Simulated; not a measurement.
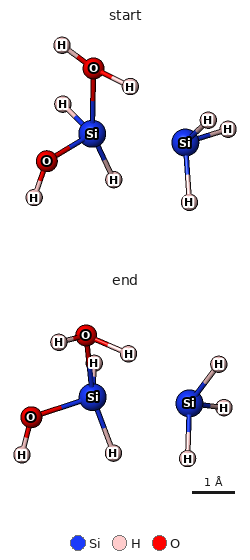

The structure of Si2H8O2 before (top) and after (bottom) a constrained relaxation, at one scale.

A ball-and-stick model, seen at a tilt.

The reaction that was planned forms Si1–O7, Si2–H6 and breaks Si1–Si2, H6–O7 (atoms numbered from 1 in input order).

Level of theory: RKS PBE0-D4/def2-SVP.

The input:
```yaml
crystal:
  periodic: [false, false, false]
  atoms:
    - {symbol: Si, position_ang: [-0.709000, 0.191900, -0.739800]}
    - {symbol: Si, position_ang: [0.540900, -1.053000, 1.184200]}
    - {symbol: H, position_ang: [-1.005900, 0.192400, -2.185800]}
    - {symbol: H, position_ang: [-1.891100, -0.597900, -0.313100]}
    - {symbol: O, position_ang: [-0.922100, 1.705200, -0.145200]}
    - {symbol: H, position_ang: [1.335400, 0.112500, -0.112600]}
    - {symbol: O, position_ang: [1.066000, 0.540900, -1.148100]}
    - {symbol: H, position_ang: [1.853900, -0.921000, 1.863600]}
    - {symbol: H, position_ang: [-0.396000, -0.914800, 2.305500]}
    - {symbol: H, position_ang: [0.494500, -2.470100, 0.802300]}
    - {symbol: H, position_ang: [-1.783300, 1.939100, 0.179200]}
    - {symbol: H, position_ang: [1.416700, 1.274900, -1.690200]}
basis:
  gaussian: {orbitals: def2-SVP}
hamiltonian: {xc: pbe0, dispersion: d4}
relax: {f_tol: 0.04, max_steps: 150, escape_saddle: false, constraints: [{distance: [0, 6]}, {distance: [1, 5]}, {distance: [0, 1]}, {distance: [5, 6]}]}
```

Command:
```bash
dft run in.yaml --threads 4 --pin off --events-out ev --progress --plain --max-ram 9574MiB
```

Summarise the run.

Answer. Over 10 accepted moves (12 points after the start) the energy falls by 0.458 eV. Largest force component left free by the constraints: 1 eV/Å at the start, 0.023 eV/Å at the end. The line search rejected the trial steps at points 9, 11 of the run, counted from 0. The largest move after the best rigid fit is that of H12, 1.01 Å. Largest moves by element: H 1.01 Å, O 0.53 Å, Si 0.17 Å. Near-neighbour distances that change, for instance: Si1–O5 1.640 → 1.688 Å, Si1–H4 1.484 → 1.524 Å, Si2–H10 1.468 → 1.497 Å, Si2–H8 1.484 → 1.509 Å. Bond angles that change, for instance: H6–O7–H12 133.9° → 111.1°, Si1–O7–H12 127.4° → 109.9°, Si1–O7–H6 87.5° → 76.2°.

The PBE0-D4/def2-SVP run behind this (12 atoms in its input) took 18 s of wall time on 4 threads of Arm Neoverse V1. The host was shared, so the time is rough. The program was a development build.
